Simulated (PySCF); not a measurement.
## NMR shielding calculation, with input and output: C₃H₈BNO

The run: NMR shielding calculation of C₃H₈BNO, SMILES C=C1C[NH2+][BH2-]O1. Method and program: GIAO WP04/pcSseg-1 NMR shielding, non-relativistic, gas phase (PySCF 2.14.0).

The geometry comes from this level: PBE0-D3(BJ)/def2-SVP. Figures and captions count atoms from 1; the log counts them from 0 in places.

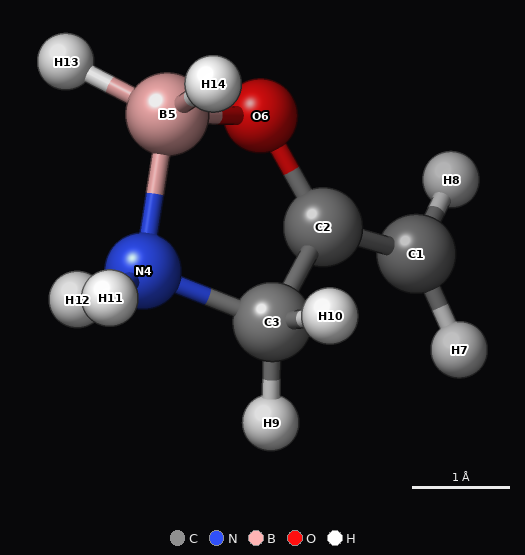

Fig. 1: The structure (ball-and-stick view, seen at a tilt; atoms are numbered from 1 in the order of the input).

Input file
```
{"job": {"kind": "nmr", "xc": "WP04", "basis": "pcSseg-1", "pop": false}, "charge": 0, "multiplicity": 1}
C      1.820980     1.308615     0.440671
C      0.658153     0.676346     0.233007
C      0.510291    -0.828314     0.125526
N     -0.746528    -0.985393    -0.630051
B     -1.628802     0.288398    -0.068946
O     -0.530275     1.253590     0.084212
H      2.750505     0.743774     0.513621
H      1.847420     2.392978     0.551904
H      1.364129    -1.329400    -0.350829
H      0.347930    -1.266498     1.122734
H     -1.205359    -1.881286    -0.472644
H     -0.586943    -0.880636    -1.633608
H     -2.445957     0.609701    -0.914695
H     -2.108433    -0.110247     0.989873
```

The first line tells a small driver script what to run in PySCF; the rest is the geometry in Å.

Machine: 1 CPU thread, shared host.

Command:
```bash
OMP_NUM_THREADS=1 python <driver script> task.json out
```

What the program printed
```
coarse grid: 11456 points
cycle   1  E = -280.1835427393  dE =  7.383e-01  |g| = 9.777e-01  |ddm| = 3.335e+00
cycle   2  E = -279.6974213021  dE =  4.861e-01  |g| = 1.813e+00  |ddm| = 2.942e+00
cycle   3  E = -280.3413422437  dE = -6.439e-01  |g| = 3.762e-01  |ddm| = 2.484e+00
cycle   4  E = -280.3699727630  dE = -2.863e-02  |g| = 1.482e-01  |ddm| = 3.979e-01
cycle   5  E = -280.3743608605  dE = -4.388e-03  |g| = 6.731e-02  |ddm| = 1.498e-01
cycle   6  E = -280.3754994882  dE = -1.139e-03  |g| = 1.116e-02  |ddm| = 6.450e-02
cycle   7  E = -280.3755281976  dE = -2.871e-05  |g| = 2.988e-03  |ddm| = 1.138e-02
cycle   8  E = -280.3755300190  dE = -1.821e-06  |g| = 9.767e-04  |ddm| = 2.549e-03
final grid: 110008 points
cycle   9  E = -280.4365816080  dE = -7.229e-05  |g| = 8.049e-03  |ddm| = 3.197e-02
cycle  10  E = -280.4365659547  dE =  1.565e-05  |g| = 1.189e-02  |ddm| = 1.444e-02
cycle  11  E = -280.4365956169  dE = -2.966e-05  |g| = 2.495e-03  |ddm| = 9.430e-03
cycle  12  E = -280.4365968893  dE = -1.272e-06  |g| = 3.845e-04  |ddm| = 2.406e-03
cycle  13  E = -280.4365969054  dE = -1.610e-08  |g| = 2.753e-04  |ddm| = 4.884e-04
cycle  14  E = -280.4365969239  dE = -1.851e-08  |g| = 4.380e-05  |ddm| = 2.328e-04
cycle  15  E = -280.4365969243  dE = -4.650e-10  |g| = 1.301e-05  |ddm| = 4.615e-05
```

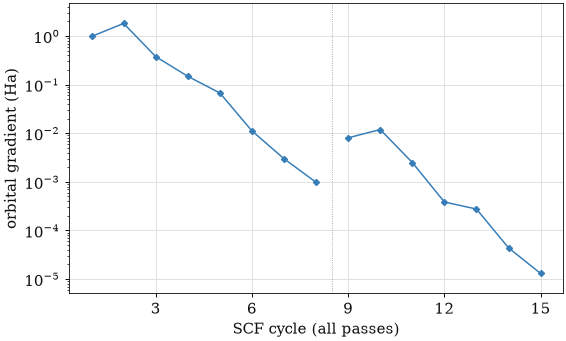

Fig. 2: Convergence of the self-consistent field: orbital gradient against the SCF cycle. The dotted line marks the change from a coarse to the final integration grid. The first 8 cycles use a coarse grid, the final grid takes over at cycle 9, and the field converges after 15 cycles in all.

```
converged SCF energy = -280.4365969243

GIAO shielding tensors (ppm)
atom      isotropic    diamagn.    paramagn.     s11        s22        s33       span
  0 C       88.396     255.123    -166.727     -4.954    119.289    150.854    155.808
  1 C       10.461     254.675    -244.213    -92.085     46.418     77.050    169.135
  2 C      122.277     253.575    -131.298     95.650    123.052    148.128     52.478
  3 N      189.636     322.658    -133.022    175.434    188.376    205.097     29.662
  4 B       96.083     187.401     -91.318     86.447     95.841    105.960     19.513
  5 O      166.070     398.849    -232.780     34.779    189.931    273.500    238.721
  6 H       27.841      31.001      -3.160     25.652     26.122     31.748      6.096
  7 H       27.326      29.515      -2.189     24.822     25.167     31.989      7.168
  8 H       28.478      31.369      -2.890     24.667     27.787     32.981      8.313
  9 H       28.185      31.138      -2.952     24.483     27.176     32.898      8.415
 10 H       28.922      30.214      -1.292     23.410     24.640     38.715     15.306
 11 H       28.686      31.792      -3.105     23.407     24.733     37.918     14.511
 12 H       28.648      30.004      -1.356     25.940     28.097     31.906      5.966
 13 H       28.948      30.671      -1.724     25.917     28.395     32.530      6.613
```

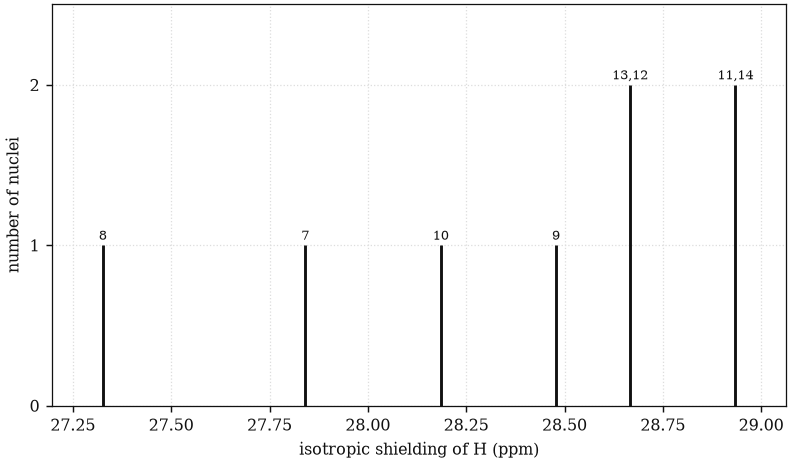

Fig. 3: Isotropic shieldings of the hydrogen nuclei in this fixed geometry, labelled by atom number; shielding grows to the right, so chemical shift grows to the left. The least shielded is H8 (27.3 ppm), the most shielded H14 (28.9 ppm).

Key numbers

| quantity | value |
| --- | --- |
| outcome | converged |
| total energy | −280.436597 hartree |
| HOMO | −7.09 eV |
| LUMO | −1.46 eV |
| dipole moment | 5.77 D |
| isotropic shielding, C | 10.5 to 122.3 ppm |
| isotropic shielding, N | 189.6 ppm |
| isotropic shielding, B | 96.1 ppm |
| isotropic shielding, O | 166.1 ppm |
| isotropic shielding, H | 27.3 to 28.9 ppm |
| wall time | 15 s |
| peak memory | 0.71 GiB |

Hardware: one thread of Arm Neoverse V1. The machine was shared with other jobs.
